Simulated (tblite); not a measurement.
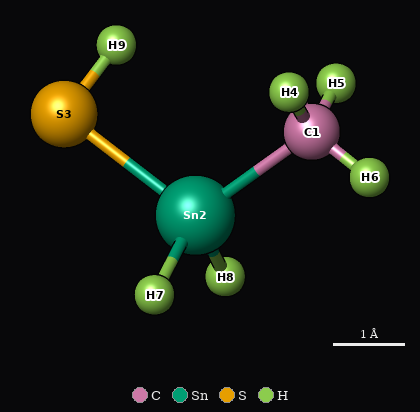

Figure 1. The structure (ball-and-stick view, seen at a tilt; atoms are numbered from 1 in the order of the input). Sticks mark near contacts. Bond lengths as drawn: C–H 1.08 Å, C–Sn 2.17 Å, H–S 1.32 Å, H–Sn 1.68 to 1.70 Å and S–Sn 2.41 Å.

## Run report: CH6SSn, frequency calculation

- system: CH6SSn, SMILES [CH3][SnH2][SH]
- method: GFN2-xTB, R-SCC (tblite 0.8.0)

The geometry was optimised with GFN2-xTB.

The program's output:
```
E = -10.53437366 Eh, max gradient 2.40e-05 Eh/bohr
mode   frequency/cm^-1   IR/(km/mol)
   1          75.49         29.595
   2          89.45          1.348
   3         113.93          9.701
   4         310.51         49.233
   5         326.90         17.246
   6         455.93          1.900
   7         482.51         12.312
   8         526.23        271.244
   9         679.57        116.569
  10         698.12        230.338
  11         759.26        124.334
  12         766.87         88.099
  13        1264.15          7.852
  14        1438.05          0.362
  15        1444.08          0.382
  16        1530.69        352.579
  17        1694.73        605.780
  18        2448.00        128.713
  19        3030.54         16.806
  20        3038.70         20.821
  21        3065.34         17.145
imaginary modes: 0, zero-point energy 0.055221 Eh = 144.9816 kJ/mol
```

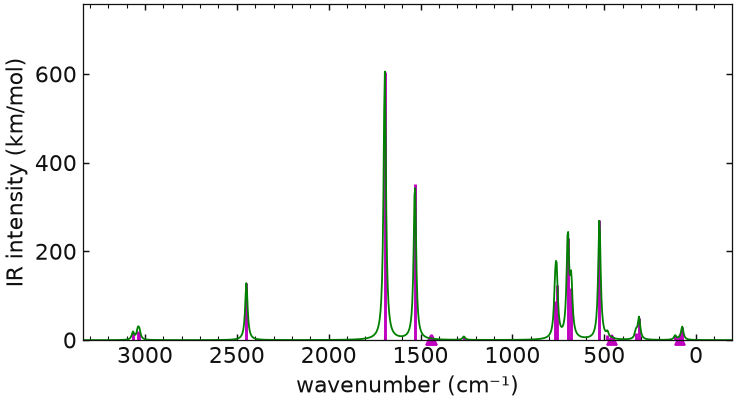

Figure 2. Harmonic infrared spectrum, unscaled: sticks (degenerate modes added up, dark ones marked on the axis) with a Lorentzian envelope of 16 cm⁻¹ full width, scaled to the tallest stick. 21 modes from 75 to 3065 cm⁻¹, none imaginary. The strongest line is at 1695 cm⁻¹ (606 km/mol).

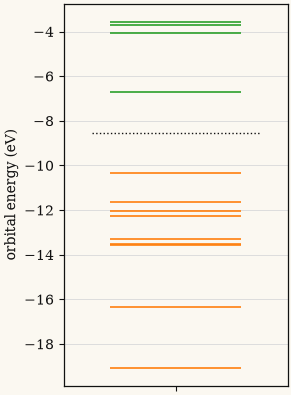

Figure 3. Orbital energies near the frontier; the dotted line parts filled from empty levels, and levels within 0.02 eV of each other stand side by side. Highest filled −10.36 eV, lowest empty −6.72 eV, 3.64 eV apart.

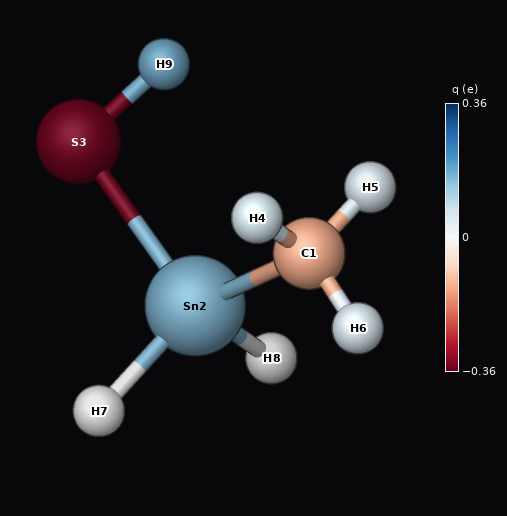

Figure 4. Mulliken charges, as the colour of each atom (ball-and-stick view, seen at a tilt; atoms are numbered from 1 in the order of the input). By element: C −0.13, Sn +0.15, S −0.34 and H 0.00 to +0.16 e.

The run was set up as follows.

Input file (xtb_job.py):
```python
import json
import numpy as np
from tblite.interface import Calculator
from tblite.interface import symbols_to_numbers
from ase.data import atomic_masses

symbols = list(map(str, np.loadtxt("geom.xyz", skiprows=2, usecols=0, dtype=str, ndmin=1)))
numbers = np.array(symbols_to_numbers(symbols))
positions = np.loadtxt("geom.xyz", skiprows=2, usecols=(1, 2, 3), ndmin=2) / 0.5291772

calc = Calculator("GFN2-xTB", numbers, positions, charge=0, uhf=0)
calc.set("verbosity", 0)
calc.set("accuracy", 0.01)
wfn = calc.singlepoint()
h = 0.005  # bohr
n = positions.size
H, D = np.zeros((n, n)), np.zeros((n, 3))
for a in range(n):
    g, d = [], []
    for sign in (1, -1):
        x = positions.ravel().copy()
        x[a] += sign * h
        calc.update(x.reshape(-1, 3))
        y = calc.singlepoint()
        g.append(y.get('gradient').ravel())
        d.append(y.get('dipole'))
    H[a], D[a] = (g[0] - g[1]) / (2 * h), (d[0] - d[1]) / (2 * h)
mass = np.repeat(atomic_masses[numbers], 3)
H = (H + H.T) / 2 / np.sqrt(np.outer(mass, mass))
# project out translations and rotations
com = positions - atomic_masses[numbers] @ positions / atomic_masses[numbers].sum()
T = [np.tile(v, len(numbers)) for v in np.eye(3)] + [np.cross(com, v).ravel() for v in np.eye(3)]
U, sv, _ = np.linalg.svd((np.array(T) * np.sqrt(mass)).T)
Q = U[:, (sv > 1e-3 * sv.max()).sum():]
w, V = np.linalg.eigh(Q.T @ H @ Q)
freq = np.sign(w) * np.sqrt(np.abs(w)) * 5140.487
inten = (((Q @ V).T / np.sqrt(mass)) @ D) ** 2
inten = inten.sum(axis=1) * 974.88
print(f"E = {wfn.get('energy'):.8f} Eh, max gradient {np.abs(wfn.get('gradient')).max():.2e} Eh/bohr")
print("mode   frequency/cm^-1   IR/(km/mol)")
for i, (v, s) in enumerate(zip(freq, inten), 1):
    print(f"{i:4d} {v:14.2f} {s:14.3f}")
zpe = freq[freq > 0].sum() / 2 / 219474.63
print(f"imaginary modes: {(freq < -10).sum()}, zero-point energy {zpe:.6f} Eh = {zpe * 2625.4996:.4f} kJ/mol")
out = {k: np.asarray(wfn.get(k)).tolist() for k in ("energy", "gradient", "charges", "dipole", "orbital-energies", "orbital-occupations")}
out.update(symbols=symbols, positions=(positions * 0.529177210903).tolist(), frequencies=freq.tolist(), intensities=inten.tolist(), zpe=zpe)
json.dump(out, open("results.json", "w"))
```

File geom.xyz:
```
9
start geometry
C     -0.980616     0.785511    -0.531860
Sn     0.569087    -0.713440    -0.264722
S      1.771844    -0.281031     1.772720
H     -0.536900     1.775016    -0.520892
H     -1.707556     0.712637     0.270090
H     -1.483181     0.632010    -1.477962
H      1.730352    -0.705283    -1.485115
H     -0.062912    -2.286938    -0.221474
H      0.699891     0.081507     2.459204
```

Launched with:
```bash
python xtb_job.py
```

Results in brief:

- outcome: converged
- total energy: −10.534374 hartree
- basis functions: 28
- largest force: 0.002 eV/Å
- HOMO: −10.36 eV
- LUMO: −6.72 eV
- zero-point energy: 0.055221 hartree
- dipole moment: 3.43 D
- wavenumbers, lowest and highest: 75 and 3065 cm⁻¹
- hardware: 1 thread of Intel Xeon @ 2.50GHz (Skylake/Cascade Lake), 189 GiB of memory available, shared host
- wall time: 1.8 s
- peak memory: 0.067 GiB
